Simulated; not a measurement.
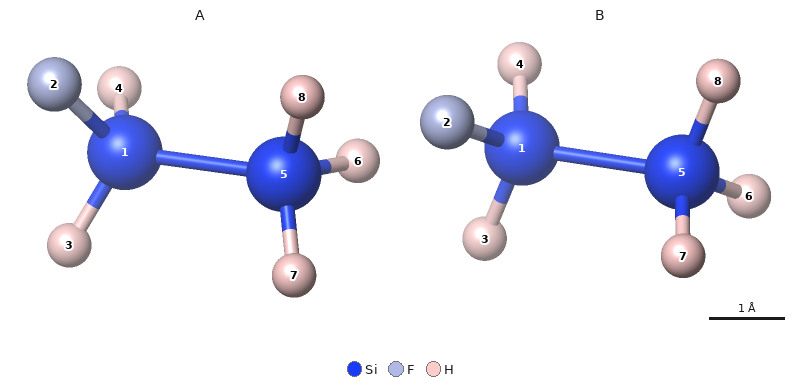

Two geometries of Si₂H₅F, drawn at one scale. One is the start of a relaxation, the other its converged end. The picture is a ball-and-stick view, seen at a tilt.

The calculation used RKS PBE0-D4/def2-TZVP. Set-up: force threshold 0.005 eV/Å; at most 200 steps.

Which geometry has the lower energy?

Answer. Structure B is the relaxed one. It is one of the separated products of a reaction. After 10 accepted moves (11 points after the start) the energy has fallen by 0.167 eV. Largest force component: 1.9 eV/Å at the start, 0.0041 eV/Å at the end. The line search rejected the trial step at point 5 of the run. F2 moves most after the best rigid fit: 0.54 Å. Largest moves by element: F 0.54 Å, H 0.50 Å, Si 0.07 Å. Among the contacts that change: Si1–F2 1.688 → 1.607 Å, Si1–Si5 2.333 → 2.342 Å, Si1–H3 1.481 → 1.486 Å. Among the angles between lasting bonds that change: F2–Si1–H4 99.3° → 107.7°, H3–Si1–Si5 114.8° → 111.4°, H7–Si5–H8 111.6° → 109.3°. Groups turn about Si1–Si5 by about 40°.

A run of the PBE0-D4/def2-TZVP relaxation behind this (8 atoms in its input) took 13 s of wall time on 4 threads of Arm Neoverse V2. The command was `dft run in.yaml --threads 4 --pin off --events-out ev --progress --plain --max-ram 9574MiB`. The host was shared, and the program was a development build.
